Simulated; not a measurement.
# The crystal structure of NaLuS₂

NaLuS₂ in the tetragonal space group P4̄m2, a = 4.140 Å and c = 6.530 Å. The picture shows the structure after relaxing cell and atoms with PBEsol.

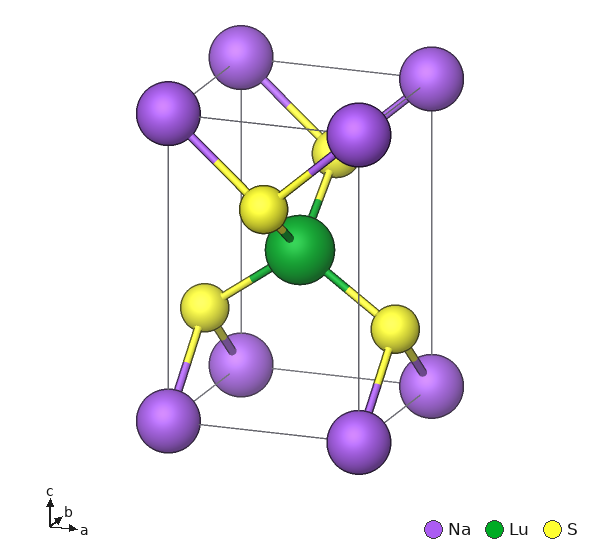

An atom on a face belongs half to this cell, one on an edge a quarter and one at a corner an eighth, since the neighbouring cells share it. That gives:

| element | place | drawn | share of each | atoms |
| --- | --- | --- | --- | --- |
| Na | at a corner | 8 | 1/8 | 1 |
| Lu | inside | 1 | 1 | 1 |
| S | on a face | 4 | 1/2 | 2 |

So the cell holds 1 Na, 1 Lu and 2 S, which is one formula unit of NaLuS₂.

Its volume is 111.92 Å³ and the atoms in it weigh 262.08 u, so the density is 262.08 × 1.6605 / 111.92 = 3.89 g/cm³.

This arrangement was built for the calculation; it isn't taken from a measured crystal.

Cost of the run (cell relaxation, PBEsol, NaLuS2, 4 atoms, k-mesh 6×6×4, cutoff 420 eV): 28 s of wall time on 2 threads of Arm Neoverse V2, shared host.
